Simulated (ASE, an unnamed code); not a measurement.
**Forces and charges in random wurtzite alloy of AlN and GaN (72 atoms)**

Aim: energy, forces, charges and density of states of random wurtzite alloy of AlN and GaN (72 atoms) at a fixed geometry.

Calculated with the unnamed code; Kohn-Sham DFT, PBEsol, PAW (set soft_2), plane waves.

## (1) The structure

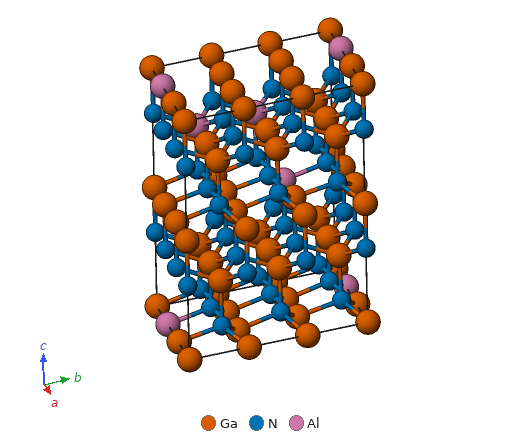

The starting structure, seen slightly off an axis (gallium orange, nitrogen blue, aluminium pink). Bonds to atoms that aren't drawn are left out. Some periodic images of atoms are drawn too.

The cell holds 72 atoms: 32 Ga, 36 N and 4 Al. Its edges and angles: a = 9.541 Å, b = 9.541 Å, c = 10.325 Å, α = 90.0°, β = 90.0°, γ = 120.0°. It derives from AlN (wurtzite) and GaN, repeated 3×3×2. Wurtzite AlN, 3 x 3 x 2 conventional cells, 32 of 36 Al sites given to Ga at random (x = 0.889), lattice by Vegard's rule (a = 3.18 Å, c = 5.162 Å); not relaxed, displaced by a Gaussian of 0.02 Å.

Coordinates:

```xyz
72
Lattice="9.5412 0.0000 0.0000 -4.7706 8.2629 0.0000 0.0000 0.0000 10.3248" Properties=species:S:1:pos:R:3 pbc="T T T"
Ga    0.0066    0.0173    0.0107
N    -0.0149    1.8597    0.6357
Ga   -0.0002    1.8357    2.5621
N     9.5031    0.0129    3.2013
Ga    0.0061    0.0131    5.1535
N    -0.0258    1.8544    5.7983
Al   -0.0129    1.8505    7.7155
N     0.0060    0.0386    8.3658
Ga    7.9304    2.7792    0.0045
N    -1.6346    4.5637    0.6337
Ga   -1.6084    4.5829    2.5659
N     7.9339    2.7644    3.2205
Ga   -1.5945    2.7906    5.1264
N    -1.5944    4.5841    5.8056
Al   -1.6147    4.5624    7.7429
N     7.9389    2.7677    8.3681
Ga    6.3335    5.4948   10.2979
N    -3.1768    7.3342    0.6144
Ga   -3.1995    7.3484    2.6198
N     6.3403    5.4916    3.2063
Ga    6.3170    5.4861    5.1886
N    -3.1761    7.3431    5.8164
Ga   -3.1540    7.3548    7.7342
N    -3.1814    5.5386    8.3463
Al    3.2121    0.0086    0.0056
N     3.2035    1.8403    0.6258
Ga    3.1787    1.8758    2.5626
N    -1.6098    8.2533    3.2315
Ga   -1.5780    8.2471    5.1833
N     3.1978    1.8127    5.7750
Ga    3.1895    1.8345    7.7338
N     3.1655    0.0002    8.3962
Ga    1.6259    2.7482   10.3187
N     1.5894    4.6127    0.6457
Ga    1.6009    4.5640    2.5719
N     1.5839    2.7830    3.2429
Ga    1.6091    2.7729    5.1844
N     1.6095    4.6448    5.7907
Ga    1.6300    4.6234    7.7627
N     1.6008    2.7738    8.3445
Ga   -0.0346    5.5065   10.3131
N    -0.0010    7.3442    0.6817
Ga   -0.0135    7.3224    2.5819
N    -0.0141    5.5074    3.2077
Al   -0.0045    5.4996    5.1651
N    -0.0305    7.3395    5.8098
Ga    0.0065    7.3673    7.7315
N     0.0200    5.5334    8.3675
Ga    6.3799    0.0281    0.0183
N     6.3744    1.8603    0.5996
Ga    6.3748    1.8379    2.5643
N     1.6146    8.2477    3.2319
Ga    6.3542    0.0311    5.1891
N     6.3201    1.8658    5.8205
Ga    6.4126    1.8226    7.7793
N     6.3617    0.0288    8.3773
Ga    4.7632    2.7519   10.3070
N     4.7608    4.5918    0.6554
Ga    4.7529    4.5735    2.5724
N     4.7838    2.7483    3.2000
Ga    4.7585    2.7486    5.1301
N     4.7745    4.6121    5.8026
Ga    4.7528    4.5849    7.7320
N     4.7610    2.7397    8.3902
Ga    3.1705    5.5072    0.0161
N     3.1833    7.4042    0.6294
Ga    3.1782    7.3249    2.5753
N     3.1992    5.5002    3.2108
Ga    3.2085    5.4615    5.1915
N     3.2059    7.3382    5.7561
Ga    3.1712    7.3511    7.7308
N     3.1618    5.5006    8.3759
```

Before any run, some limits are plain. The host structure and its lattice constant were typed by rule, without a check against the phase diagram. Sampling is at Γ alone, for a cell whose shortest periodic width is 8 Å.

## (2) Plane-wave single point

The electrons are solved once, with the atoms held.

Contents of input.yaml:

```yaml
crystal:
  lattice:
    - [9.5412, 0.0, 0.0]
    - [-4.7706, 8.26292, 0.0]
    - [0.0, 0.0, 10.3248]
  atoms:
    - { symbol: Ga, position: [0.00174, 0.00209, 0.00104] }
    - { symbol: "N", position: [0.11097, 0.22507, 0.06157] }
    - { symbol: Ga, position: [0.11106, 0.22216, 0.24815] }
    - { symbol: "N", position: [0.99679, 0.00156, 0.31006] }
    [... 62 atom lines left out ...]
    - { symbol: Ga, position: [0.77634, 0.88648, 0.24943] }
    - { symbol: "N", position: [0.66813, 0.66565, 0.31098] }
    - { symbol: Ga, position: [0.66676, 0.66096, 0.50282] }
    - { symbol: "N", position: [0.78005, 0.88809, 0.5575] }
    - { symbol: Ga, position: [0.77719, 0.88965, 0.74876] }
    - { symbol: "N", position: [0.66423, 0.6657, 0.81124] }
kpoints:
  mp_grid: { grid: [1, 1, 1] }
hamiltonian:
  xc: pbesol
scf:
  occupations: { method: fermi_dirac, width: 0.05 }
output:
  forces: true
  stress: true
  populations: true
  dos:
    method: { smearing: { sigma: 0.08 } }
    de: 0.1
    projected: { site_lists: { Al: [Al], Ga: [Ga], "N": ["N"] } }
  eigenvalues: true
  write_density: true
  write_potential: true
  volumetric_format: npy
```

On the command line:

```sh
dft run input.yaml --threads 8 --pin off --max-ram 15872MiB --backend cpu --events-out ev --progress --plain --runs-dir out
```

Numbers of over 12 decimals in the logs are rounded to 6 here.

The log of the run:

```text
Engine: dft, aarch64-unknown-linux-gnu
Pseudopotentials: kind: paw
Pseudopotential: Ga, paw, valence charge 13, recommended cutoff 420 eV (normal), Ga.paw
Pseudopotential: N, paw, valence charge 5, recommended cutoff 420 eV (normal), N.paw
Pseudopotential: Al, paw, valence charge 3, recommended cutoff 420 eV (normal), Al.paw
Functional definition: PBEsol
  exchange = pbesol_x
  correlation = pbesol_c
Crystal: 72 atoms, lattice volume = 813.988 Å³
Basis set: ecut = 420 eV, 15863 PW (Γ), exchange–correlation on 128×128×144 points (8 copies of the dense FFT grid, shifted against one another)
Bands: 376, of which v1, the nominal top of the filled ones, is band 304 counted from 1 (303 counted from 0)
Symmetry: 1 space group operations
Space group: P1 (ITA 1), of the structure as read, at distance tolerance 9.3e-5 Å
k-points: 1
Non-local potential: Ga, projectors of the file, l = 0: 2, l = 1: 2, l = 2: 3, l = 3: 1
Non-local potential: N, projectors of the file, l = 0: 2, l = 1: 2, l = 2: 1
Non-local potential: Al, projectors of the file, l = 0: 2, l = 1: 2, l = 2: 1
PAW form: soft (Blöchl's): semilocal exchange-correlation on the pseudo side does not see the compensation charge
PAW frozen core: Ga, regenerated for the run's functional, and the local potential with it (the file was generated under x = pbe(κ = 0.804, μ = 0.219515), c = pbe(β = 0.066725))
PAW frozen core: N, regenerated for the run's functional, and the local potential with it (the file was generated under x = pbe(κ = 0.804, μ = 0.219515), c = pbe(β = 0.066725))
PAW frozen core: Al, regenerated for the run's functional, and the local potential with it (the file was generated under x = pbe(κ = 0.804, μ = 0.219515), c = pbe(β = 0.066725))
PAW one-centre angular grid: Ga, 590 points (default); XC on 64 Gauss nodes
PAW one-centre angular grid: N, 110 points (default); XC on 64 Gauss nodes
PAW one-centre angular grid: Al, 110 points (default); XC on 64 Gauss nodes
Initial density: superposition of atomic densities (neutral atoms: chi_scale 0, normalization atom), corrected by the library's trained network
Initial wavefunctions: pseudopotential atomic-orbital guess
Functional: x = pbesol(κ = 0.804, μ = 0.123457), c = pbesol(β = 0.046)
SCF iter   1: F=—  HF=-135548.617310 eV  |F-HF|=—  |Δ(HF+E_count)|=         —  Δρ=8.51e-3  dr2=4.52e-1  ethr=1.77e-3  ⟨swp⟩=5.0  Hψ=1291  notcnv=0  defer=40
preconditioner: auto → Resta (q_TF=auto, 2.599 Å⁻¹)  ε∞=4.9  [insulator: Δε(μ)=1.972 eV  Ē_g=16.236 eV  σ=0.050 eV  W_gap=1.00  n_scr=236 (ndim 8)  ℏωp=32.1 eV  f_vac=0.004  D(μ)=0.00/eV (n_scr^D=0)  ε∞_Penn≈4.9]
SCF iter   2: F=—  HF=-135548.491073 eV  |F-HF|=—  |Δ(HF+E_count)|=   1.26e-1  Δρ=2.18e-3  dr2=2.27e-2  ethr=7.44e-5  ⟨swp⟩=3.0  Hψ=743  notcnv=0  defer=66
SCF iter   3: F=—  HF=-135548.489144 eV  |F-HF|=—  |Δ(HF+E_count)|=   1.93e-3  Δρ=8.54e-4  dr2=3.71e-3  ethr=3.74e-6  ⟨swp⟩=2.0  Hψ=403  notcnv=0  defer=66
SCF iter   4: F=—  HF=-135548.489510 eV  |F-HF|=—  |Δ(HF+E_count)|=   3.65e-4  Δρ=2.42e-4  dr2=3.44e-4  ethr=6.11e-7  ⟨swp⟩=2.0  Hψ=578  notcnv=0  defer=66
SCF iter   5: F=—  HF=-135548.489398 eV  |F-HF|=—  |Δ(HF+E_count)|=   1.12e-4  Δρ=8.22e-5  dr2=4.88e-5  ethr=5.66e-8  ⟨swp⟩=2.0  Hψ=614  notcnv=0  defer=66
SCF iter   6: F=—  HF=-135548.489760 eV  |F-HF|=—  |Δ(HF+E_count)|=   3.62e-4  Δρ=2.50e-5  dr2=5.69e-6  ethr=8.03e-9  ⟨swp⟩=2.0  Hψ=591  notcnv=0  defer=66
SCF iter   7: F=—  HF=-135548.489759 eV  |F-HF|=—  |Δ(HF+E_count)|=   7.77e-7  Δρ=8.22e-6  dr2=4.96e-7  ethr=9.37e-10  ⟨swp⟩=2.0  Hψ=679  notcnv=0  defer=66
SCF iter   8: F=-135548.489759 eV  HF=-135548.489759 eV  |F-HF|=4.80e-9  |Δ(HF+E_count)|=   8.09e-8  Δρ=2.30e-6  dr2=4.13e-8  ethr=1.64e-11  ⟨swp⟩=14.0  Hψ=2620  notcnv=0
SCF 1 converged in 8 iterations: F = -135548.489759 eV  dr2 = 4.13e-8
  greatest PAW one-centre occupation: 0.995 electrons in one spin orbital (limit 2), on the Ga atom at site 22 (counted from 0), in its partial waves of l = 2
SCF converged after 8 iterations
Free energy (F): -135548.489759 eV
Harris-Foulkes:  -135548.489759 eV  (|F-HF|=4.80e-9)
Internal energy: -135548.489759 eV  (E = F + TS)
E sigma→0 (E₀):  -135548.489759 eV
Entropy (-TS):   -0.000000 eV (-0.000 meV/atom)
Fermi energy:    10.451614 eV
--- Per-component energies (eV) ---
  E_band       = -209.250672
  E_kinetic    = 8545.882226
  E_local      = -66994.689852  (includes V_loc(G=0)·N_el)
  E_nonlocal   = 15442.249788
  E_hartree    = 30804.580844
  E_xc         = -4485.647971
  E_vxc        = -4710.070798  (∫ρ·V_xc dr)
  E_paw        = -68755.101197  (= ΣΔE_a)
  E_vpaw       = -14101.786128  (= ΣTr[D̂ρ^β])
  E_aug_tail   = 0.000755  (compensation charges beyond the density's cutoff)
  E_ewald      = -50134.467756
  E_core_change = 28.703404  (= ΣΔE_core)
  E_smearing   = -0.000000  (= −TS)
  E_closure    = -0.000000  (closes the sum)
  Σ components = -135548.489759   (vs F -135548.489759, Δ=0.00e0)
--- Forces (eV/Å), atoms counted from 1 ---
  atom   1  Ga     0.24906884    -0.03911835    -0.40568482
  atom   2  N      0.44005761     0.13957953    -0.18673356
  atom   3  Ga    -0.09936259     0.21614290     0.37929581
  atom   4  N      0.55000680    -0.00454950     0.17268781
  atom   5  Ga     0.02132402     0.01392363     0.05874768
  atom   6  N      0.37208097     0.09152432     0.48752177
  atom   7  Al     0.24630287     0.01959702     0.44166918
  atom   8  N     -0.16199109     0.35015912    -0.22626020
  atom   9  Ga     0.49748309    -0.40079947    -0.35940052
  atom  10  N      0.37434322     0.66375159    -0.19200062
  atom  11  Ga     0.03181264     0.31325025     0.29945864
  atom  12  N      0.28173993    -0.14516805    -0.46259827
  atom  13  Ga    -0.30336014    -0.52640488     0.58839989
  atom  14  N      0.56054974     0.60066640     0.43294908
[...]
atom  71  Ga     0.47217135     0.11293434    -0.07756372
  atom  72  N      0.81809822     0.58026669     0.35298149
  max |Σ_I F_I| component: 1.73e-4 eV/Å
--- Stress (GPa, compression-positive) ---
        0.442100       0.220307       0.165418
        0.220307       0.347571      -0.256684
        0.165417      -0.256683      -0.954443
  P = ⅓ Tr σ = -0.0549 GPa (-0.549 kbar)
--- Band table (eV) ---
  k-point 0: bands = ["-6.5746", "-6.0937", "-6.0014", "-5.9190", [... 360 levels ...], "17.6687", "17.7171", "17.8080", "17.8447", "17.8786", "17.8991", "17.9537", "18.0421", "18.0875", "18.2280", "18.5004", "18.5416"]
--- Löwdin populations: 72 sites ---
  site symbol       q [e]
     0     Ga     12.2475
     1      N      5.7275
     2     Ga     12.2334
[...]
71      N      5.7257
  spilling = 0.002421 (of n_electrons = 608.000000)
```

Elapsed: 7.1 s, on 8 threads of Arm Neoverse V2, shared host; peak memory 1.2 GiB.

Read from the output:

```yaml
free_energy: -135548.4898 eV
free_energy_per_atom: -1882.6179 eV/atom
scf_cycles: 8
pressure: -0.05492 GPa
r_m_s_force_component: 0.44 eV/Å
longest_force: 1.499 eV/Å
fermi_energy: 10.45 eV
spacing_of_highest_filled_and_lowest_empty_level: 2.022 eV
spilling_of_the_projection: 0.002421
```

Length of the force by element:

```csv
element,coordination,atoms,mean length of the force (eV/Å),spread,least,most
Al,all,4,0.561,0.199,0.266,0.79
Ga,all,32,0.624,0.329,0.064,1.50
N,all,36,0.778,0.273,0.171,1.36
```

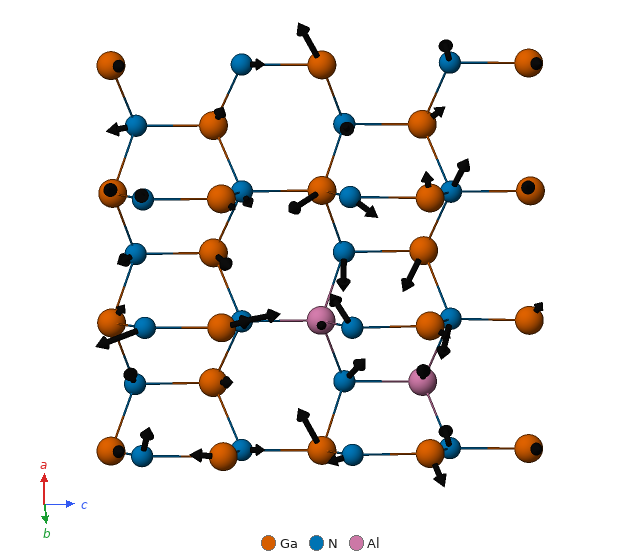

Forces as arrows; the longest in the cell is 1.50 eV/Å. Drawn is a slice 4 Å thick, seen along the normal of the ac plane.

Löwdin charges by element (they lack the spilled electrons, 0.020 e an atom on average):

```
element  coordination  atoms  mean charge (e)  spread   least    most
     Al           all      4             1.10  0.0032    1.10    1.11
     Ga           all     32            0.760  0.0053   0.752   0.770
      N           all     36           -0.757  0.0404  -0.868  -0.724
```

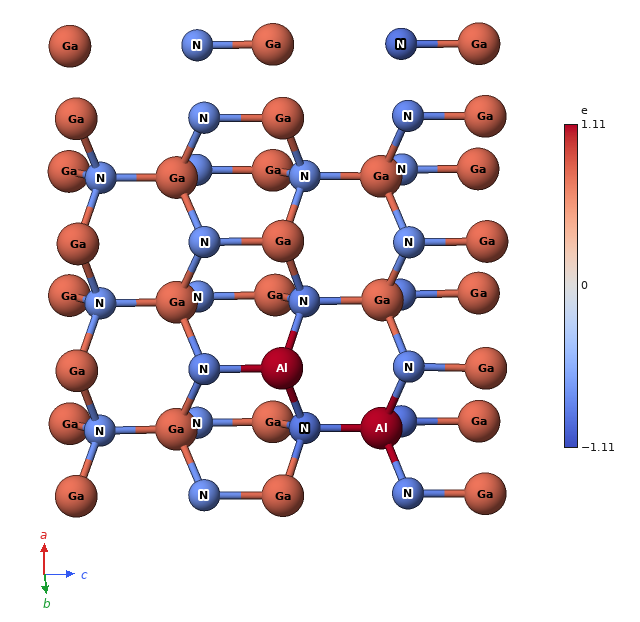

Atoms coloured by Löwdin charge. Drawn is a slice 4 Å thick, seen along the normal of the ac plane. Bonds to atoms that aren't drawn are left out.

Charge against the make-up of the first shell:

```csv
Al neighbours of N,atoms,mean charge (e)
0,22,-0.727
1,12,-0.793
2,2,-0.865
```

Density of states as counts of states in windows of 1 eV (from the Fermi level), total and the larger projections:

| from (eV) | to (eV) | total | N p | Ga p | Ga s | N s |
| --- | --- | --- | --- | --- | --- | --- |
| -10 | -9 | 0.0 | 0.0 | 0.0 | 0.0 | 0.0 |
| -9 | -8 | 2.0 | 1.0 | 0.4 | 0.5 | 0.0 |
| -8 | -7 | 14.9 | 8.2 | 0.7 | 5.5 | 0.1 |
| -7 | -6 | 45.1 | 24.7 | 6.0 | 9.1 | 2.9 |
| -6 | -5 | 20.9 | 12.6 | 4.8 | 1.1 | 0.9 |
| -5 | -4 | 18.0 | 11.7 | 2.3 | 1.5 | 1.3 |
| -4 | -3 | 39.3 | 30.1 | 6.5 | 0.6 | 0.4 |
| -3 | -2 | 49.7 | 40.6 | 6.6 | 0.3 | 0.1 |
| -2 | -1 | 25.4 | 22.8 | 1.5 | 0.0 | 0.0 |
| -1 | 0 | 0.7 | 0.6 | 0.0 | 0.0 | 0.0 |
| 0 | 1 | 1.4 | 0.0 | 0.0 | 0.6 | 0.7 |
| 1 | 2 | 0.6 | 0.0 | 0.0 | 0.2 | 0.3 |
| 2 | 3 | 0.0 | 0.0 | 0.0 | 0.0 | 0.0 |
| 3 | 4 | 43.9 | 4.7 | 17.0 | 6.0 | 10.2 |
| 4 | 5 | 14.1 | 1.5 | 3.4 | 4.4 | 2.3 |

The curve was stored every 0.100 eV, coarse against its broadening of 0.08 eV, so these counts are rough.

Between -17 and -10 eV lie 392 more states.

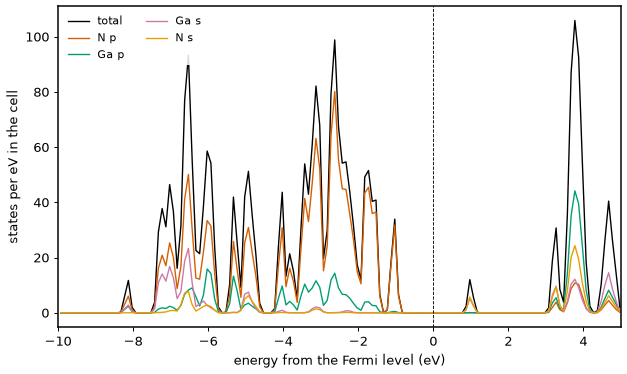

Total and projected density of states, with the broadening of the input.

The levels nearest the highest filled one (over half full), pooled over k-points and spins:

```
level less the highest filled one (eV)  occupation
                                -0.551           2
                                -0.521           2
                                -0.493           2
                               -0.0438           2
                               -0.0093           2
                                     0           2
                                  2.02           0
                                  4.24           0
                                  4.29           0
                                  4.33           0
                                  4.62           0
                                  4.65           0
```

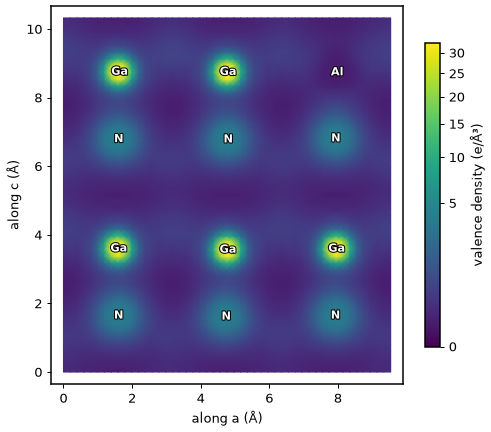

Valence density in the ac plane at fractional y = 0.000, with atoms of Ga and N and Al within 0.2 Å of it. It is the smooth field of the valence electrons, not physical close to the nuclei. The map starts off the cell's origin, so that atoms lie inside it. The colour scale is stretched toward low values.

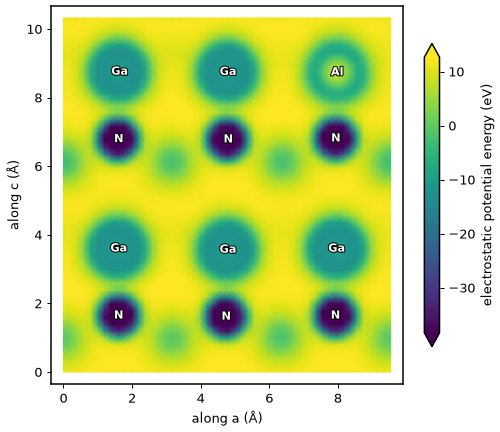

Electrostatic potential energy in the ac plane at fractional y = 0.000, with atoms of Ga and N and Al within 0.2 Å of it. With pseudopotentials it is smooth inside the atoms' cores, unlike the true potential. The map starts off the cell's origin, so that atoms lie inside it.

Mean Löwdin charges: Al +1.10, Ga +0.76, N -0.76 e. The charge on N changes by -0.067 e for each Al neighbour that takes the place of another kind, on average.

[end of part 1 of 2]

[Logs are printed without paths, hosts, clocks, repeated set-up lines and the standing remarks that a program may print on its own settings, such as how far it seeks lower states.]

[Hosts, paths, dates, database ids (printed as entryN), source tags and the programs' standing remarks are cut or masked in the printed files.]
